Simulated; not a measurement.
## Electronic structure of ClGeH3···NH3 in real space

| atom | x (Å) | y (Å) | z (Å) |
| --- | --- | --- | --- |
| Ge | -0.1770 | -0.3489 | -0.1256 |
| H | -0.4226 | -0.3770 | 1.3905 |
| H | 1.3108 | -0.1884 | -0.4721 |
| Cl | -1.2454 | 1.3710 | -0.9472 |
| H | -0.7757 | -1.5898 | -0.8101 |
| N | 1.1644 | 2.5842 | 1.4395 |
| H | 1.9220 | 2.0319 | 1.0385 |
| H | 0.4642 | 2.6985 | 0.7059 |
| H | 0.7328 | 2.0105 | 2.1648 |

Method: RKS B3LYP-D4/def2-SVP.

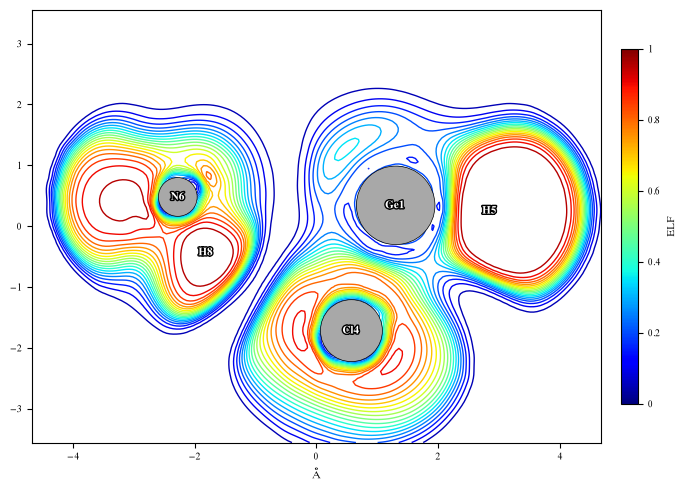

Figure 1. ELF on the plane of atoms Cl4, Ge1 and H5. Grey discs cover the atomic cores.

Question: Describe what can be read from this map.

Answer:
- The section cuts through Ge, Cl, H and N sites.
- Cl4···H8 (2.72 Å): the ELF dips to about 0.05 between them; a non-bonded, intermolecular contact.
- Ge–Cl (2.19 Å): the ELF peaks at about 0.85 in the valence shell of Cl, 0.8 Å from its nucleus, and is about 0.65 at the midpoint.
- N–H (1.02 Å): the ELF climbs to about 1 towards the hydrogen, as it does in any bond to H; a covalent bond by its length.
- Ge–H (1.54 Å): the ELF climbs to about 1 towards the hydrogen.
- The ELF also peaks beside Cl4 and N6, away from the bonds: lone-pair regions.

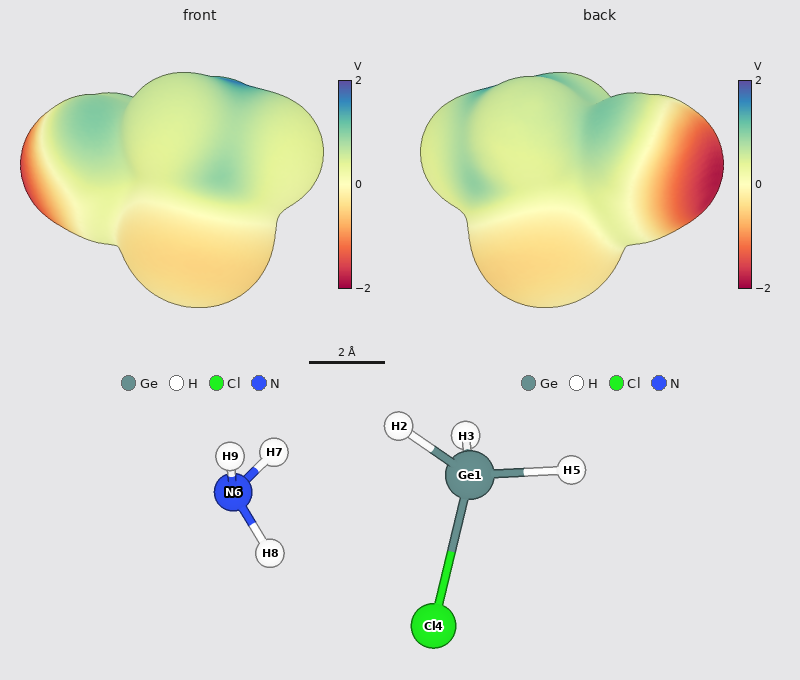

Figure 2. The molecular electrostatic potential painted on the density surface at 0.001 e/bohr³, seen from the front and from behind; the colour scale runs from red (negative) to blue (positive). The bare structure is drawn below in the same view.

Question: Where is the surface potential most negative and most positive?

Answer: The most negative region (about −1.8 V) lies over N6, the most positive (about +1.6 V) over Ge1. N6 is a likely acceptor of a hydrogen bond.

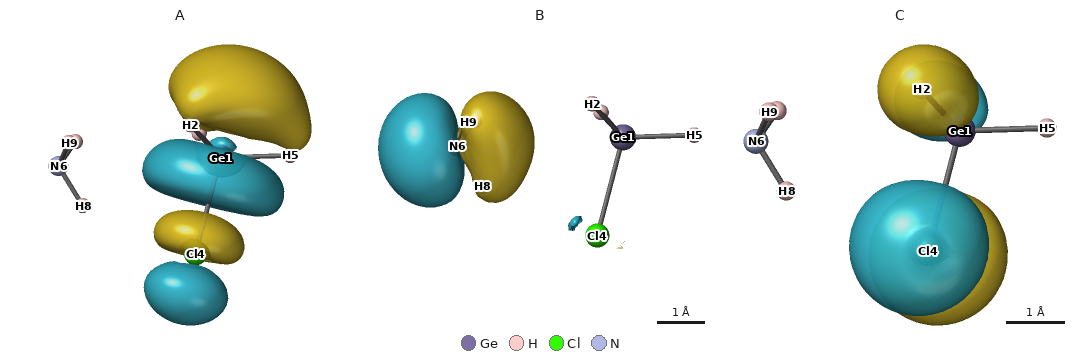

Figure 3. Three frontier orbitals at ±0.1 Å⁻³ᐟ² (yellow and cyan are the two phases), in no order.

Question: Which picture is the HOMO−1, the HOMO and the LUMO?

Answer: C is the HOMO−1 (−8.49 eV). Its weight (Hirshfeld) is mainly on Cl4 (about 80 %), Ge1 (about 10 %) and H2 (about 5 %); largely a lone pair of Cl4. B is the HOMO (−6.93 eV). Its weight (Hirshfeld) is mainly on N6 (about 80 %); largely a lone pair of N6. A is the LUMO (−0.60 eV). By Hirshfeld shares it lies mainly on Ge1 (about 55 %) and Cl4 (about 25 %).

Question: What is the HOMO–LUMO gap?

Answer: 6.33 eV between the orbital energies.

Cost: the B3LYP-D4/def2-SVP relaxation behind this (9 atoms in its input) needed 6.9 s of wall time on 2 threads of AMD EPYC 9R45 (Zen 5), with a peak memory of 0.22 GiB. Launch command: `dft run input.yaml --threads 2 --pin off --max-ram 3072MiB --backend cpu --events-out ev --progress --plain --runs-dir out`. The host was shared, so the time is rough. The program was a development build.
